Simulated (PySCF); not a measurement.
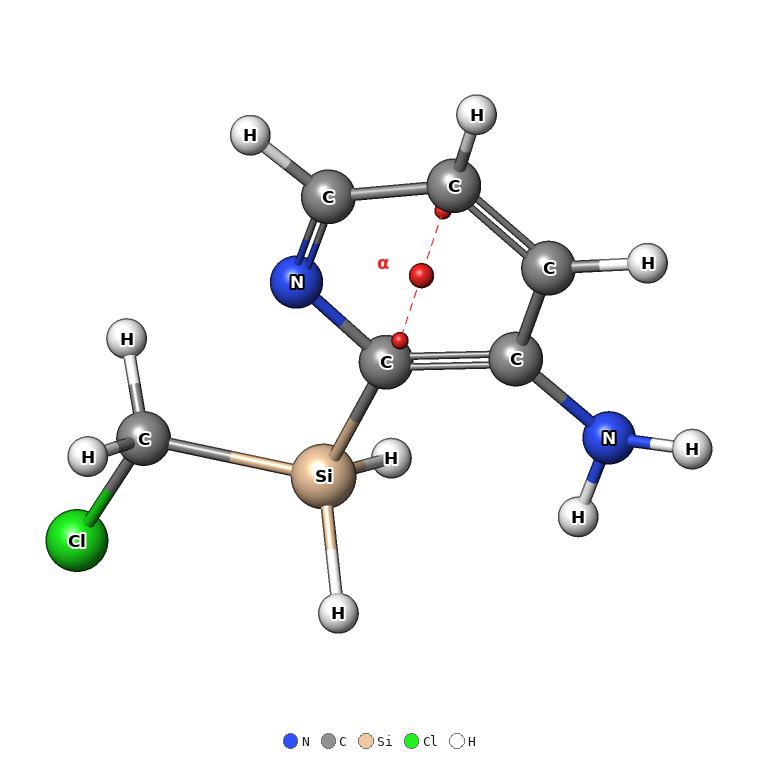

The small points mark where nucleus-independent chemical shifts (NICS) were computed: at the centre of each lettered ring and 1 Å above and below it. Computed geometry: GFN2-xTB optimisation. No frequency run is at hand to confirm it as a minimum. Level of theory: GIAO PBE0/pcSseg-1 NMR shielding, non-relativistic, gas phase (PySCF 2.14.0).

Give NICS(0), NICS(1) and the out-of-plane component NICS(1)zz for each ring (means of the two sides).

```
ring  members  NICS(0)  NICS(1)  NICS(1)zz
   α      C5N     −6.6    −10.1      −24.4
```

Values in ppm.

Question. What do the values say about the ring currents?

Answer. Ring α: diatropic, as in an aromatic ring. NICS is one index among several.

The geometry is semi-empirical. Around Si such bond lengths and angles can be off by a tenth of an ångström or more and by several degrees, and values that hang on the shape move with them.

Timing: the PBE0/pcSseg-1 NMR shielding run behind this (19 atoms in its input) took 94 s (wall time) on one thread of Arm Neoverse N1, with a peak memory of 0.96 GiB. The host was shared with other jobs, which can slow a run.
